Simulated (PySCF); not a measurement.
## Atomic calculation for B³⁺

B³⁺, configuration 1s2, multiplicity 1. Computed at this level: unrestricted r2SCANh, x2c-QZVPPall, spin-free X2C-1e, Gaussian nucleus (PySCF).

## Input
```python
from pyscf import gto, scf, dft, mp, cc
import basis_set_exchange as bse
mol = gto.M(atom="B 0 0 0", charge=3, spin=0, symmetry="D2h",
            basis=gto.basis.parse(bse.get_basis("x2c-QZVPPall", elements=["B"], fmt="nwchem")),
            nucmod="G")
mf = dft.UKS(mol, xc="HYB_MGGA_XC_R2SCANH").sfx2c1e()
mf.irrep_nelec = {'Ag': (1, 1)}
mf.kernel()
```

The script is an equivalent of what the driver set up; the driver started from orbitals of its own, so the log can be shorter than this script's would be, and it computed the properties (radii, ⟨L²⟩, response) afterwards. It held the occupations shell by shell, which the script's counts by irreducible representation don't always enforce.

## Output (extracts)
```
damping factor = 0
level_shift factor = 0
DIIS = <class 'pyscf.scf.diis.CDIIS'>
diis_start_cycle = 1
diis_space = 10
diis_damp = 0
SCF conv_tol = 1e-09
SCF conv_tol_grad = None
number electrons alpha = 1  beta = 1
XC functionals = HYB_MGGA_XC_R2SCANH
    M. Bursch, H. Neugebauer, S. Ehlert, and S. Grimme.,  J. Chem. Phys. 156, 134105 (2022)
cycle= 1 E= -22.038989950676  delta_E= -0.000304  |g|= 0.00297  |ddm|= 0.0135
cycle= 2 E= -22.0389903755304  delta_E= -4.25e-07  |g|= 0.00011  |ddm|= 0.00045
cycle= 3 E= -22.0389903768208  delta_E= -1.29e-09  |g|= 6.36e-06  |ddm|= 2.72e-05
cycle= 4 E= -22.0389903768234  delta_E= -2.66e-12  |g|= 3.4e-07  |ddm|= 1.45e-06
converged SCF energy = -22.0389903768234  <S^2> = -2.220446e-15  2S+1 = 1
```

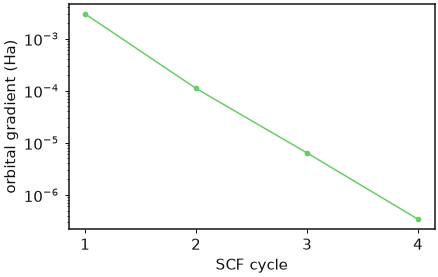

*Convergence: orbital gradient against the SCF cycle.*

The residual falls at every step. It goes from 0.0030 to 3.4×10⁻⁷ in 4 steps.

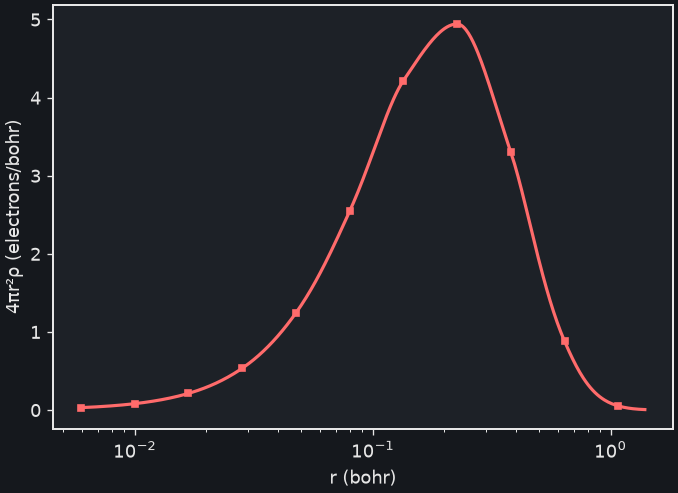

*Spherically averaged radial density 4πr²ρ of the mean field; markers are the stored points, which are sparse, and the line is a monotone interpolation between them.*

The largest stored value is 4.94 electrons/bohr at r = 0.23 bohr. Root-mean-square radii of the shells: 1s 0.378 bohr.

## Summary

| quantity | value |
| --- | --- |
| outcome | converged |
| total energy | −22.038990 hartree |
| SCF iterations | 4 |
| hardware | 1 CPU thread, shared host |
